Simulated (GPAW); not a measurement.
# Eigenchannels: CN in line between two Os chains

The transmission of CN in line between two Os chains is taken apart here into eigenchannels, independent ways through the junction (PBE in GPAW, DZP basis). They are numbered by size at each energy, so that one number can stand for different waves at different energies. The atoms stand where they were built, without relaxation. Spin–orbit coupling is left out. Both spins are treated alike.

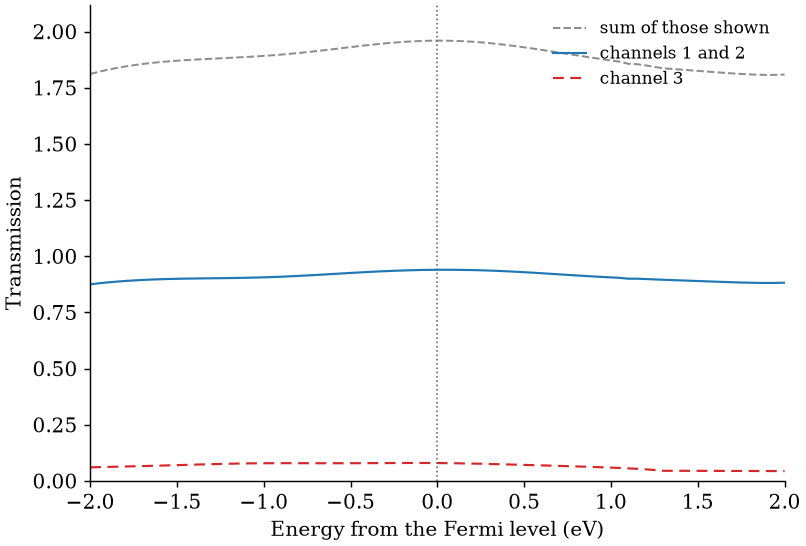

At the Fermi level channel 1, channel 2 and channel 3 pass 0.94, 0.94 and 0.08 of an electron wave for each spin. The leads are straight, evenly spaced chains, which a free chain of such atoms needn't be.

Unless a measurement is named, the values are calculated.

Cost of the run (GPAW, transmission, PBE, LCAO, Os14CN, 16 atoms, k-mesh 1×1×3, basis dzp, transverse mesh 1×1): 4.6 min of wall time on 1 thread of Arm Neoverse V1, shared host.
